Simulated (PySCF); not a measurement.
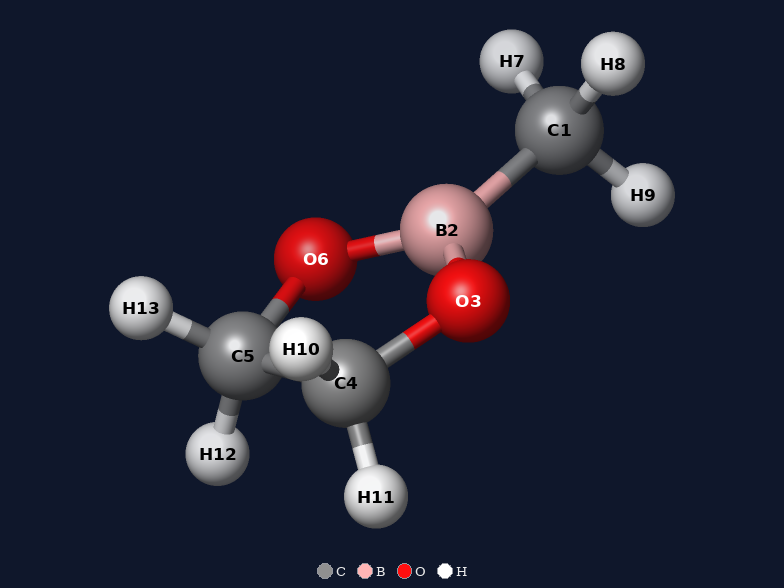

The computed structure is the end point of a PBE0-D3(BJ)/def2-SVP optimisation. No frequency run is at hand to confirm it as a minimum. Method: delta-SCF UKS PBE0, pcX-2 on the ionised atom, pcseg-1 elsewhere, spin-free X2C (PySCF 2.14.0).

Give the core-electron binding energies (to vacuum) of C1 1s, B2 1s, O3 1s, C4 1s.

```
atom  level  binding energy (eV)
  C1     1s                289.7
  B2     1s                196.5
  O3     1s                537.8
  C4     1s                292.0
```

Run time: the PySCF run behind this (13 atoms in its input) needed 26 s on one thread of Arm Neoverse V2, with a peak memory of 0.57 GiB. The host was shared, so the time is rough.
